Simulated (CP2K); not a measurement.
# Core excitations of cyclobutane at the C K edge

The C K edge of one free molecule of cyclobutane (C₄H₈), computed by linear-response time-dependent DFT in CP2K (PBE with 45 % exact exchange, aug-cc-pVDZ basis) at a relaxed geometry; the core level is corrected by the GW2X method. Each line is drawn as a Gaussian of 0.4 eV full width. The dashed line marks the ionisation threshold.

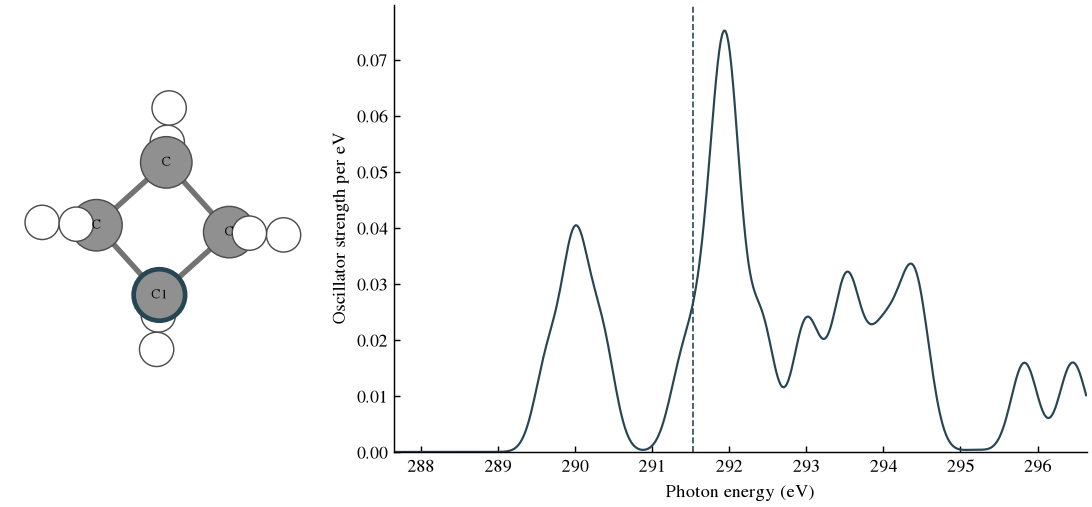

The first maximum lies at 290.0 eV, 1.5 eV below the threshold at 291.5 eV. C1 stands for four atoms with the same bonds; the curves are for one atom. C 1s lines computed in this way lie anywhere from about right to 2.5 eV too high, depending on the molecule; vibrations are left out. Past the threshold the finite basis replaces the continuum by separate lines, which shouldn't be read one by one.

Run time: 14 s on 2 threads of Arm Neoverse V2, shared host (CP2K, core-level spectrum, PBEh(45%), all-electron, C4H8, 12 atoms, basis aug-cc-pVDZ).
